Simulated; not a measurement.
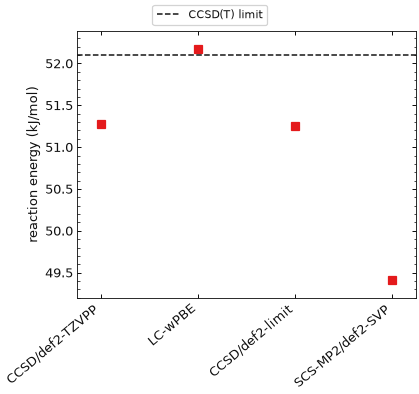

Electronic reaction energy of AlH₂SOCl ([OH][Al]([SH])[Cl]) + CH₈BNSi (C[SiH2]BN) → AlNH₃SCl ([NH2][Al]([SH])[Cl]) + CH₇BOSi (C[SiH2]BO) (SMILES in brackets) at several levels (functionals in def2-TZVPP unless a basis is named), isolated molecules at PBE0-D4 triple-zeta geometries, minima by their frequencies, no zero-point or thermal terms. The line is frozen-core CCSD(T) at the basis limit (MP2 extrapolated from triple and quadruple zeta, plus CCSD(T) less MP2 in a smaller set). The distance of CCSD/def2-TZVPP and SCS-MP2/def2-SVP to the limit includes basis error.

> What range do the values span, the line included?

From 49.4 kJ/mol (SCS-MP2/def2-SVP) to 52.2 kJ/mol (LC-wPBE).

> Give the values.

```csv
level,kJ/mol,less CCSD(T) limit
CCSD/def2-TZVPP,51.3,−0.8
LC-wPBE,52.2,0.1
CCSD/def2-limit,51.3,−0.8
SCS-MP2/def2-SVP,49.4,−2.7
CCSD(T) limit,52.1,0.0
```

Caveats: one conformer of each flexible molecule.
